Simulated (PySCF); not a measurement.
C2H9BN (charge +1)

Input

```
{"job": {"kind": "uv", "xc": "PBE0", "basis": "def2-SVPD", "dynamic": true, "nstates": 6, "ntriplets": 0}, "charge": 1, "multiplicity": 1}
C     -0.655931     1.421982     0.008391
B      0.073623     0.064911    -0.006512
C      1.581675    -0.225720     0.107195
N     -0.866403    -1.199410    -0.097514
H     -0.909470     1.632298     1.068764
H     -0.013406     2.251743    -0.316780
H     -1.607652     1.455071    -0.544901
H      1.884751     0.053050     1.136869
H      2.161152     0.453417    -0.539004
H      1.908361    -1.261068    -0.065384
H     -1.815200    -1.035399     0.260235
H     -0.972681    -1.451825    -1.091264
H     -0.477278    -2.029138     0.366523
```

Launched as:

```sh
OMP_NUM_THREADS=1 python probes_run.py task.json out
```

Geometry: PBE0-D3(BJ)/def2-SVP.

The calculation used PySCF 2.14.0, PBE0/def2-SVPD, SCF density, gas phase.

**Predict the electron density and electron localisation function between the atoms.**

C–B (1.54 Å): ρ is about 1.5 e/Å³ halfway; the ELF peaks at about 1 between the atoms; a covalent bond.
B–N (1.58 Å): ρ at the midpoint is about 1.4 e/Å³; the ELF peaks at about 0.95 between the atoms; a shared but strongly polarised pair.
C–H (1.10 Å): the density is about 1.9 e/Å³ at the midpoint; the ELF climbs to about 1 towards the hydrogen, as it does in any bond to H (a covalent bond by its length).

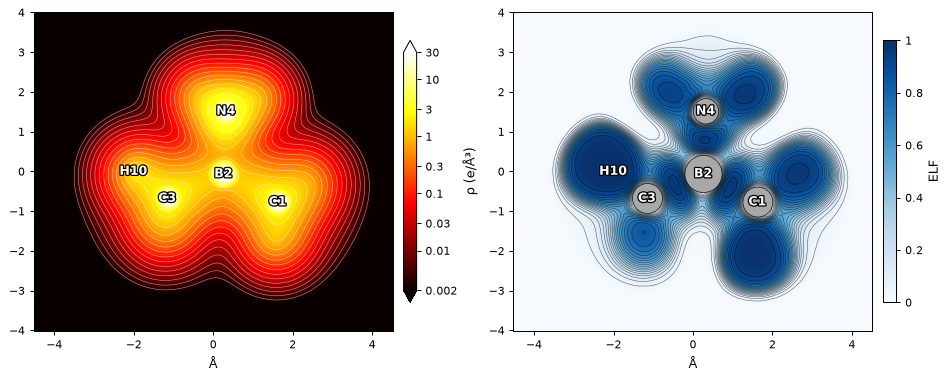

Computed electron density and electron localisation function on the plane of atoms C1, B2 and N4, in this order. Grey discs cover the atomic cores in the ELF map. 

Timing: the TDDFT PBE0/def2-SVPD run behind this (13 atoms in its input) took 36 s (wall time) on one thread (processor not recorded).
